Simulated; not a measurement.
CH₆BNSi: nudged elastic band

CH₆BNSi, SMILES NB1C[SiH2]1, computed with RKS BHLYP/def2-SVP.

One setting was made poor on purpose. It belongs to a series of runs on one base structure; here: band between the two ends. Figures and captions count atoms from 1; the log counts them from 0 in places.

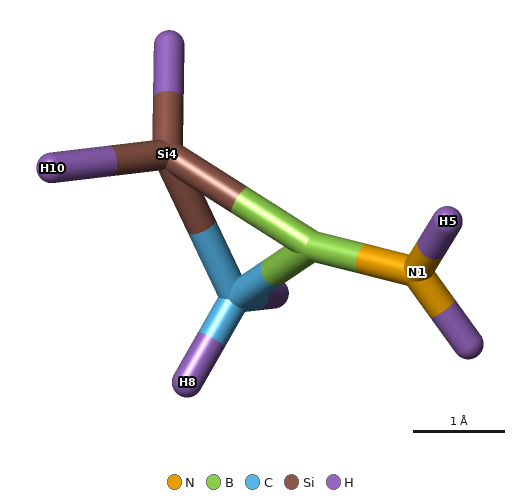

Figure 1. The starting structure (stick view, seen at a tilt; atoms are numbered from 1 in the order of the input).

## Input
```yaml
crystal:
  periodic: [false, false, false]
  atoms:
    - { symbol: "N", position_ang: [-1.542328, 0.46614, -1.030274] }
    - { symbol: B, position_ang: [-0.421048, 0.198729, -0.283493] }
    - { symbol: C, position_ang: [0.394726, -1.035162, 0.223852] }
    - { symbol: Si, position_ang: [1.140534, 0.622877, 0.804342] }
    - { symbol: H, position_ang: [-1.869845, 1.397944, -1.213903] }
    - { symbol: H, position_ang: [-2.107941, -0.257786, -1.442167] }
    - { symbol: H, position_ang: [-0.065273, -1.684888, 0.971822] }
    - { symbol: H, position_ang: [0.957342, -1.613635, -0.512554] }
    - { symbol: H, position_ang: [1.061787, 0.91435, 2.25121] }
    - { symbol: H, position_ang: [2.452047, 0.991442, 0.231177] }
basis:
  gaussian: { orbitals: def2-SVP }
hamiltonian:
  xc: { name: BHLYP }
neb:
  order_check: false
  images: 5
  f_tol: 0.05
  max_iterations: 60
  initial_path: linear
  final_atoms:
    - { symbol: "N", position_ang: [-1.5425466, 0.46610802, -1.03033738] }
    - { symbol: B, position_ang: [-0.42126157, 0.19850078, -0.28374837] }
    - { symbol: C, position_ang: [0.39464997, -1.03510906, 0.22381653] }
    - { symbol: Si, position_ang: [1.14027183, 0.62282619, 0.80422821] }
    - { symbol: H, position_ang: [-2.10807764, -0.25761246, -1.44272158] }
    - { symbol: H, position_ang: [-1.86931454, 1.39839059, -1.21303096] }
    - { symbol: H, position_ang: [-0.06500685, -1.6849627, 0.97189888] }
    - { symbol: H, position_ang: [0.95771455, -1.6134022, -0.51238685] }
    - { symbol: H, position_ang: [1.06172947, 0.91410291, 2.25109232] }
    - { symbol: H, position_ang: [2.45184238, 0.99116891, 0.2312012] }
```

Run on 1 thread of Arm Neoverse V1, 24 GiB of memory available, shared host.

Command:
```bash
dft run input.yaml --threads 1 --pin off --max-ram 2048MiB --backend cpu --events-out ev --progress --plain --runs-dir out
```

## Output
```
Engine: dft, aarch64-unknown-linux-gnu
Functional definition: BHLYP
  parameter a = 0.5
  exchange = (1 - a)*b88_x + a*exact_x
  correlation = lyp_c
987 factors; integrals over basis functions are off by at most 4.0e-4 eV
mean field evaluation 1: about -11165.2787 eV, gradient 5.2e1 eV
mean field evaluation 2: about -11165.3295 eV, gradient 5.0e1 eV
mean field evaluation 4: about -11171.4305 eV, gradient 1.0e0 eV
mean field evaluation 8: about -11171.4852 eV, gradient 4.4e-2 eV
mean field -11171.48524484 eV, -410.5445104431 hartree, gradient 6.8e-5 eV, S^2 0.000000; 0 other end points of the search recorded, 0 dependent functions left out
the calculation of the forces begins
reference -11171.48541971 eV, -410.5445168695 hartree; 19, 19 occupied and 71, 71 virtual orbitals, 987 factors
987 factors; integrals over basis functions are off by at most 6.5e-4 eV
mean field evaluation 16: about -11165.2790 eV, gradient 5.2e1 eV
mean field -11171.48524009 eV, -410.5445102687 hartree, gradient 6.8e-5 eV, S^2 0.000000; 0 other end points of the search recorded, 0 dependent functions left out
[... from here on the field's lines of each further geometry are left out, up to the last ...]
NEB iter   1: max|band force component| = 2.242e0 eV/Å  barrier→ = 1.5264 eV  barrier← = 1.5264 eV  Δτ_max = 0.0976 Å  (189 SCF iters)
NEB iter   2: max|band force component| = 8.444e-1 eV/Å  barrier→ = 1.4280 eV  barrier← = 1.4280 eV  Δτ_max = 0.1735 Å  (164 SCF iters)
NEB iter   3: max|band force component| = 6.404e-1 eV/Å  barrier→ = 1.3551 eV  barrier← = 1.3551 eV  Δτ_max = 0.1742 Å  (160 SCF iters)
NEB iter   4: max|band force component| = 6.082e-1 eV/Å  barrier→ = 1.2893 eV  barrier← = 1.2893 eV  Δτ_max = 0.0850 Å  (161 SCF iters)
NEB iter   5: max|band force component| = 3.110e-1 eV/Å  barrier→ = 1.2405 eV  barrier← = 1.2405 eV  CI = image 3  Δτ_max = 0.0660 Å  (162 SCF iters)
NEB iter   6: max|band force component| = 1.654e-1 eV/Å  barrier→ = 1.2407 eV  barrier← = 1.2406 eV  CI = image 3  Δτ_max = 0.0289 Å  (163 SCF iters)
NEB iter   7: max|band force component| = 6.824e-2 eV/Å  barrier→ = 1.2387 eV  barrier← = 1.2387 eV  CI = image 3  Δτ_max = 0.0144 Å  (143 SCF iters)
NEB iter   8: max|band force component| = 3.816e-2 eV/Å  barrier→ = 1.2376 eV  barrier← = 1.2376 eV  CI = image 3  Δτ_max = 0.0240 Å  (131 SCF iters)
NEB iter   9: max|band force component| = 5.712e-2 eV/Å  barrier→ = 1.2359 eV  barrier← = 1.2359 eV  CI = image 3  Δτ_max = 0.0120 Å  (34 SCF iters)
NEB iter  10: max|band force component| = 5.598e-2 eV/Å  barrier→ = 1.2346 eV  barrier← = 1.2346 eV  CI = image 3  Δτ_max = 0.0120 Å  (131 SCF iters)
NEB iter  11: max|band force component| = 6.145e-2 eV/Å  barrier→ = 1.2336 eV  barrier← = 1.2336 eV  CI = image 3  Δτ_max = 0.0120 Å  (131 SCF iters)
NEB iter  12: max|band force component| = 6.453e-2 eV/Å  barrier→ = 1.2324 eV  barrier← = 1.2324 eV  CI = image 3  Δτ_max = 0.0240 Å  (130 SCF iters)
NEB iter  13: max|band force component| = 7.858e-2 eV/Å  barrier→ = 1.2300 eV  barrier← = 1.2300 eV  CI = image 3  Δτ_max = 0.0480 Å  (156 SCF iters)
NEB iter  14: max|band force component| = 8.542e-2 eV/Å  barrier→ = 1.2270 eV  barrier← = 1.2270 eV  CI = image 3  Δτ_max = 0.0446 Å  (163 SCF iters)
NEB iter  15: max|band force component| = 1.130e-1 eV/Å  barrier→ = 1.2231 eV  barrier← = 1.2231 eV  CI = image 3  Δτ_max = 0.0425 Å  (155 SCF iters)
NEB iter  16: max|band force component| = 1.031e-1 eV/Å  barrier→ = 1.2186 eV  barrier← = 1.2186 eV  CI = image 3  Δτ_max = 0.0652 Å  (162 SCF iters)
NEB iter  17: max|band force component| = 1.238e-1 eV/Å  barrier→ = 1.2141 eV  barrier← = 1.2141 eV  CI = image 3  Δτ_max = 0.0429 Å  (155 SCF iters)
NEB iter  18: max|band force component| = 8.694e-2 eV/Å  barrier→ = 1.2099 eV  barrier← = 1.2099 eV  CI = image 3  Δτ_max = 0.0387 Å  (161 SCF iters)
NEB iter  19: max|band force component| = 6.906e-2 eV/Å  barrier→ = 1.2072 eV  barrier← = 1.2072 eV  CI = image 3  Δτ_max = 0.0227 Å  (155 SCF iters)
NEB iter  20: max|band force component| = 4.997e-2 eV/Å  barrier→ = 1.2055 eV  barrier← = 1.2055 eV  CI = image 3  Δτ_max = 0.0205 Å  (151 SCF iters)
NEB iter  21: max|band force component| = 4.022e-2 eV/Å  barrier→ = 1.2043 eV  barrier← = 1.2043 eV  CI = image 3  Δτ_max = 0.0197 Å  (34 SCF iters)
NEB iter  22: max|band force component| = 6.012e-2 eV/Å  barrier→ = 1.2034 eV  barrier← = 1.2034 eV  CI = image 3  Δτ_max = 0.0599 Å  (34 SCF iters)
NEB iter  23: max|band force component| = 4.135e-2 eV/Å  barrier→ = 1.2028 eV  barrier← = 1.2028 eV  CI = image 3  Δτ_max = 0.0613 Å  (271 SCF iters)
NEB iter  24: max|band force component| = 9.465e-2 eV/Å  barrier→ = 1.2030 eV  barrier← = 1.2030 eV  CI = image 3  Δτ_max = 0.0308 Å  (33 SCF iters)
NEB iter  25: max|band force component| = 6.269e-2 eV/Å  barrier→ = 1.2024 eV  barrier← = 1.2024 eV  CI = image 3  Δτ_max = 0.0209 Å  (154 SCF iters)
NEB iter  26: max|band force component| = 5.186e-2 eV/Å  barrier→ = 1.2023 eV  barrier← = 1.2023 eV  CI = image 3  Δτ_max = 0.0143 Å  (131 SCF iters)
the calculation of the forces begins
reference -11171.32584692 eV, -410.5386526777 hartree; 19, 19 occupied and 71, 71 virtual orbitals, 987 factors
987 factors; integrals over basis functions are off by at most 5.1e-4 eV
mean field evaluation 1024: about -11170.2832 eV, gradient 2.8e-3 eV
mean field -11170.28316806 eV, -410.5003349363 hartree, gradient 1.6e-5 eV, S^2 0.000000; 1 other end points of the search recorded, 0 dependent functions left out
the calculation of the forces begins
reference -11170.28333925 eV, -410.5003412274 hartree; 19, 19 occupied and 71, 71 virtual orbitals, 987 factors
NEB iter  27: max|band force component| = 1.503e-2 eV/Å  barrier→ = 1.2021 eV  barrier← = 1.2021 eV  CI = image 3  Δτ_max = 0.0000 Å  (266 SCF iters)
```

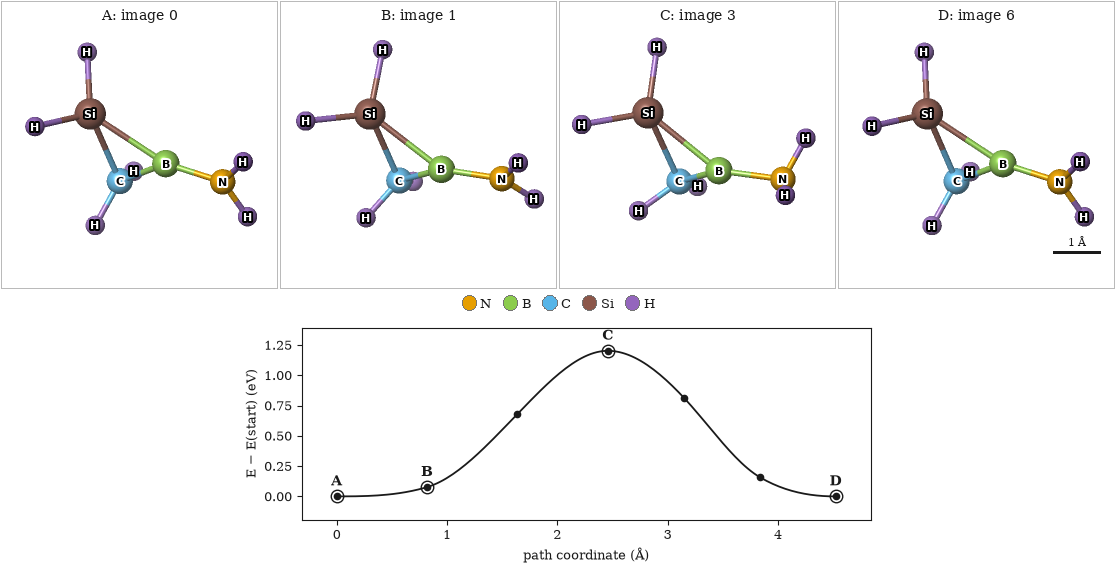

Figure 2. Images of the last band (counted from 0; ball-and-stick, seen at a tilt) above the energy along the path; the line is a cubic interpolation that uses the forces. The highest image is number 3, 1.202 eV above the start and 1.202 eV above the end (the climbing image); start and end have the same energy. The path is 4.52 Å long. The band converged in 27 iterations.

```
Total energy: -11170.28333925 eV, -410.5003412274 hartree
Atom 0 at    -1.708803     0.246339    -0.990967 Å, force    -0.000742    -0.001969    -0.000206 eV/Å
Atom 1 at    -0.368563     0.070917    -0.484277 Å, force    -0.003535    -0.003542    -0.001515 eV/Å
Atom 2 at     0.506604    -1.070412    -0.021523 Å, force     0.008928     0.006573    -0.000422 eV/Å
Atom 3 at     0.980816     0.627113     0.847462 Å, force    -0.000198    -0.004664     0.003734 eV/Å
Atom 4 at    -1.716338     0.929561    -1.739818 Å, force     0.001349     0.002289     0.000133 eV/Å
Atom 5 at    -2.316860     0.644864    -0.283861 Å, force    -0.001411    -0.000207     0.000305 eV/Å
Atom 6 at     0.135982    -2.042775     0.306260 Å, force    -0.001976     0.001276    -0.001114 eV/Å
Atom 7 at     1.463801    -1.159110    -0.546583 Å, force    -0.002540    -0.002850    -0.000284 eV/Å
Atom 8 at     0.597085     0.885698     2.256662 Å, force     0.000245     0.003366    -0.000039 eV/Å
Atom 9 at     2.426277     0.867815     0.656657 Å, force    -0.000121    -0.000274    -0.000592 eV/Å
Dipole moment:    -0.101638     0.200687    -0.059882 e Å
this run last wrote the band of iteration 27 to [file]; this run last wrote the band within `neb.f_tol` of iteration 23 to [file]
```

## The last band as extended XYZ (Å, eV, eV/Å)
```
10
Properties=species:S:1:pos:R:3:forces:R:3 image=0 energy=-11171.48524
N    -1.5423    0.4661   -1.0303    0.0023  -0.0013  -0.0005
B    -0.4210    0.1987   -0.2835   -0.0009   0.0018   0.0029
C     0.3947   -1.0352    0.2239   -0.0021   0.0003  -0.0006
Si    1.1405    0.6229    0.8043    0.0013  -0.0007  -0.0015
H    -1.8698    1.3979   -1.2139   -0.0007   0.0003   0.0000
H    -2.1079   -0.2578   -1.4422   -0.0001  -0.0003  -0.0006
H    -0.0653   -1.6849    0.9718    0.0002  -0.0001   0.0002
H     0.9573   -1.6136   -0.5126    0.0005  -0.0001   0.0003
H     1.0618    0.9143    2.2512    0.0001  -0.0006  -0.0003
H     2.4520    0.9914    0.2312   -0.0006   0.0006   0.0001
10
Properties=species:S:1:pos:R:3:forces:R:3 image=1 energy=-11171.40841
N    -1.5659    0.4716   -0.9704    0.0131   0.0273   0.0215
B    -0.3364    0.1519   -0.4406   -0.0070   0.0250   0.0309
C     0.4108   -1.0585    0.1718   -0.0074   0.0083   0.0125
Si    1.1355    0.6140    0.7531    0.0216   0.0006   0.0042
H    -1.8139    1.4059   -1.2402   -0.0460   0.0688   0.1308
H    -2.3185   -0.1886   -1.0602    0.0437  -0.1414  -0.2126
H    -0.0223   -1.8873    0.7321   -0.0290   0.0430   0.0538
H     1.1747   -1.4122   -0.5327   -0.0423  -0.0452  -0.0039
H     0.7620    1.0960    2.1026    0.0428   0.0076   0.0042
H     2.5740    0.8072    0.4844    0.0105   0.0059  -0.0414
10
Properties=species:S:1:pos:R:3:forces:R:3 image=2 energy=-11170.80529
N    -1.5916    0.3942   -1.0290    0.1502   0.1903  -0.0329
B    -0.3279    0.0898   -0.5101    0.0521   0.0338  -0.0314
C     0.4449   -1.0741    0.1110   -0.0509   0.0101   0.1190
Si    1.0799    0.6124    0.7700    0.1103  -0.0298  -0.0652
H    -1.7167    1.2507   -1.5329   -0.0150   0.4614   0.3099
H    -2.4324    0.1415   -0.5427   -0.1715  -0.7046  -0.3246
H     0.0814   -2.0099    0.5338   -0.0208   0.0316   0.2061
H     1.3088   -1.2554   -0.5506   -0.1726  -0.0681  -0.0565
H     0.6229    1.0227    2.1255    0.0040   0.0967  -0.1295
H     2.5306    0.8281    0.6250    0.1142  -0.0212   0.0051
10
Properties=species:S:1:pos:R:3:forces:R:3 image=3 energy=-11170.28317
N    -1.7088    0.2463   -0.9910   -0.0007  -0.0020  -0.0002
B    -0.3686    0.0709   -0.4843   -0.0035  -0.0035  -0.0015
C     0.5066   -1.0704   -0.0215    0.0089   0.0066  -0.0004
Si    0.9808    0.6271    0.8475   -0.0002  -0.0047   0.0037
H    -1.7163    0.9296   -1.7398    0.0013   0.0023   0.0001
H    -2.3169    0.6449   -0.2839   -0.0014  -0.0002   0.0003
H     0.1360   -2.0428    0.3063   -0.0020   0.0013  -0.0011
H     1.4638   -1.1591   -0.5466   -0.0025  -0.0029  -0.0003
H     0.5971    0.8857    2.2567    0.0002   0.0034   0.0000
H     2.4263    0.8678    0.6567   -0.0001  -0.0003  -0.0006
10
Properties=species:S:1:pos:R:3:forces:R:3 image=4 energy=-11170.66916
N    -1.6911    0.3398   -0.8673    0.0375   0.1385   0.1882
B    -0.3747    0.1444   -0.4015   -0.0109   0.0981   0.1294
C     0.5860   -1.0239   -0.1287    0.0969   0.0533  -0.1082
Si    0.9348    0.5637    0.9711   -0.0561  -0.0781   0.1536
H    -1.8472    0.5102   -1.8455   -0.1771  -0.6962  -0.2137
H    -2.2644    0.9581   -0.3236    0.0952   0.5345  -0.0948
H     0.1606   -1.9938    0.1445   -0.0251   0.0881  -0.1277
H     1.5396   -1.1316   -0.6413    0.0768  -0.0406  -0.0849
H     0.6196    0.6907    2.4054    0.0698  -0.1777   0.1741
H     2.3368    0.9424    0.6871   -0.1071   0.0802  -0.0160
10
Properties=species:S:1:pos:R:3:forces:R:3 image=5 energy=-11171.32567
N    -1.6209    0.4807   -0.8772    0.0664   0.1441  -0.0112
B    -0.3806    0.2089   -0.3422    0.0040   0.0528   0.0502
C     0.6294   -0.9655   -0.1760    0.0031   0.0233  -0.0039
Si    0.9237    0.4893    1.0605    0.0123  -0.0563   0.0588
H    -1.9871    0.0864   -1.7246   -0.1180  -0.4141   0.0965
H    -2.2008    1.2019   -0.4895    0.0725   0.2581  -0.1820
H     0.2085   -1.9451    0.0639    0.0047   0.0452  -0.0119
H     1.5257   -1.0595   -0.7896   -0.0364   0.0172  -0.1036
H     0.6507    0.4352    2.5097    0.0476  -0.1636   0.0714
H     2.2514    1.0677    0.7649   -0.0562   0.0932   0.0358
10
Properties=species:S:1:pos:R:3:forces:R:3 image=6 energy=-11171.48524
N    -1.5425    0.4663   -1.0303    0.0048   0.0018   0.0006
B    -0.4213    0.1986   -0.2837    0.0017   0.0009   0.0064
C     0.3946   -1.0352    0.2237   -0.0008  -0.0039  -0.0013
Si    1.1403    0.6226    0.8043    0.0012   0.0012  -0.0012
H    -2.1081   -0.2573   -1.4427   -0.0016   0.0026  -0.0006
H    -1.8692    1.3987   -1.2128   -0.0042  -0.0033  -0.0032
H    -0.0651   -1.6851    0.9717   -0.0007   0.0002  -0.0008
H     0.9576   -1.6134   -0.5126   -0.0001  -0.0006   0.0000
H     1.0618    0.9137    2.2512   -0.0005   0.0000   0.0007
H     2.4519    0.9910    0.2313    0.0003   0.0011  -0.0006
```

## Results in brief

| quantity | value |
| --- | --- |
| outcome | converged |
| highest image above the start | 1.202 eV |
| highest image above the end | 1.202 eV |
| wall time | 7.3 min |
| peak memory | 0.18 GiB |

## Remarks

A deliberately poor setting: straight start. Whether the highest image is a saddle point, and of what order, was not checked.
